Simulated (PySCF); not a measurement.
# One shape, several levels: CH5Si (SMILES [CH2][SiH3])

We compute a comparison of 3 runs (UB2PLYP/STO-3G, UB3LYP/STO-3G, NEVPT2(3,3)/STO-3G) of CH5Si. The job is set up through a Python script.

Program for the calculation: PySCF 2.14.0.

4 further runs of the same task are left out: 4 set aside as unsound or not needed.

## (1) The system as given

CH5Si has 7 atoms, charge 0, and is taken as a doublet. As SMILES, `[CH2][SiH3]`. The Si2–H6 distance was set to 2.677 Å, away from the relaxed value. At this shape a bond of the SMILES string is far longer than usual.

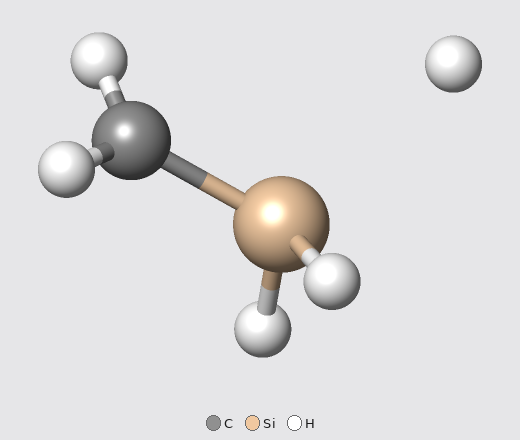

Viewed from a chosen angle; carbon grey, silicon light orange, hydrogen white.

## (2) The energy at UB2PLYP/STO-3G (run 1)

Contents of run.py:

```python
from pyscf import gto, dft, mp

system = gto.Mole()
system.atom = '''
C        0.509016      -1.671253      -0.745258
Si       0.813916       0.141547      -0.821658
H       -0.457384      -2.090453      -0.484158
H        1.269916      -2.403053      -0.996458
H        0.490416       0.688347      -2.171758
H       -0.719700       1.420100       0.961800
H        2.244716       0.437347      -0.544158
'''
system.basis = 'sto-3g'
system.max_memory = 1860
system.verbose = 3
system.spin = 1
system.charge = 0
system.build()

mf = dft.UKS(system, xc='0.53*HF + 0.47*B88, 0.73*LYP')
mf.grids.level = 5
mf.conv_tol = 1e-10
mf.kernel()
if not mf.converged:
    mf = mf.newton().run(mf.mo_coeff, mf.mo_occ)

pt = mp.MP2(mf, frozen=6).run()
etot = mf.e_tot + 0.27 * pt.e_corr
print('PT2 part  %.8f' % (0.27 * pt.e_corr))
print(f'total energy: {etot:.8f} hartree')
```

Command:

```bash
OMP_NUM_THREADS=1 python run.py
```

Standard output:

```text
converged SCF energy = -326.227217109774  <S^2> = 0.759949  2S+1 = 2.0099244
E(UMP2) = -326.400171556497  E_corr = -0.172954446722188
E(SCS-UMP2) = -326.427196560543  E_corr = -0.199979450768299
PT2 part  -0.04669770
total energy: -326.27391481 hartree
```

Run time: 4.2 s. Hardware: 1 thread of Intel Xeon 6975P-C (Granite Rapids), shared host; peak memory 0.21 GiB.

## (3) A single-point energy at UB3LYP/STO-3G (run 2)

Contents of start.xyz:

```xyz
7

C      0.509016    -1.671253    -0.745258
Si     0.813916     0.141547    -0.821658
H     -0.457384    -2.090453    -0.484158
H      1.269916    -2.403053    -0.996458
H      0.490416     0.688347    -2.171758
H     -0.719700     1.420100     0.961800
H      2.244716     0.437347    -0.544158
```

Contents of input.py:

```python
from pyscf import gto, dft

mol = gto.M(
    atom='start.xyz',
    verbose=3,
    basis='sto-3g',
    charge=0,
    spin=1,
    max_memory=1860,
)

myscf = dft.UKS(mol, xc='b3lyp')
myscf.conv_tol = 1e-10
myscf.grids.level = 5
myscf.kernel()
if not myscf.converged:
    myscf = myscf.newton().run(myscf.mo_coeff, myscf.mo_occ)

energy = myscf.e_tot
print(f'total energy: {energy:.8f} hartree')
```

Command:

```bash
OMP_NUM_THREADS=1 python input.py
```

Standard output:

```text
converged SCF energy = -326.514849244536  <S^2> = 0.76717438  2S+1 = 2.0171013
total energy: -326.51484924 hartree
```

Run time: 5.1 s. Hardware: 1 thread of Intel Xeon 6975P-C (Granite Rapids), shared host; peak memory 0.21 GiB.

## (4) A single-point energy at NEVPT2(3,3)/STO-3G (run 3)

Contents of run.py:

```python
import numpy
from pyscf import gto, scf, mp, mcscf, mrpt

system = gto.M(
    atom='''
C      0.509016    -1.671253    -0.745258
Si     0.813916     0.141547    -0.821658
H     -0.457384    -2.090453    -0.484158
H      1.269916    -2.403053    -0.996458
H      0.490416     0.688347    -2.171758
H     -0.719700     1.420100     0.961800
H      2.244716     0.437347    -0.544158
''',
    verbose=4,
    max_memory=1860,
    basis='sto-3g',
    spin=1,
)

hf = system.ROHF()
hf.conv_tol = 1e-10
hf.kernel()
if not hf.converged:
    hf = hf.newton().run(hf.mo_coeff, hf.mo_occ)

pt = mp.MP2(scf.addons.convert_to_uhf(hf)).run()
noons, natorbs = mcscf.addons.make_natural_orbitals(pt)
print('natural occupations', numpy.round(noons[:40], 4))
cas = mcscf.CASSCF(hf, 3, 3)
cas.fix_spin_(ss=0.75)
cas.natorb = True
cas.kernel(natorbs)
e_pt2 = mrpt.NEVPT(cas).kernel()
e_tot = cas.e_tot + e_pt2
print('E = %.10f Eh' % e_tot)
```

Command:

```bash
OMP_NUM_THREADS=1 python run.py
```

Standard output:

```text
PySCF version 2.14.0

[... 63 lines left out ...]
converged SCF energy = -325.60748925856
[... 51 lines left out ...]
1-step CASSCF converged in   2 macro ( 14 JK   5 micro) steps
[... 12 lines left out ...]
CASSCF energy = -325.712714488760
[... 24 lines left out ...]
Nevpt2 Energy = -0.075011806839541
E = -325.7877262956 Eh
```

It took 0.56 s on 1 thread of Intel Xeon 6975P-C (Granite Rapids), shared host; peak memory 0.12 GiB.

## (5) The series

```
run               level  frozen core orbitals  integration grid  energy (Eh)  dipole moment (D) of the reference  HOMO energy (eV)  LUMO energy (eV)  wall time
  1      UB2PLYP/STO-3G                     6                 5  -326.273915                                1.28             -4.41              1.59      4.2 s
  2       UB3LYP/STO-3G                     –                 5  -326.514849                                1.21             -3.49             -0.06      5.1 s
  3  NEVPT2(3,3)/STO-3G                     –                 –  -325.787726                                1.50                 –                 –     0.56 s
```

## (6) Outcome

| quantity | value |
| --- | --- |
| run 3: total energy | -325.78773 Eh |
| run 3: dipole moment (Hartree–Fock density) | 1.50 D |

Totals of different functionals can't be ranked against each other. In runs 1, 2, 3 the basis is minimal, so the values are rough. All runs together took 9.9 s, the longest 5.1 s.
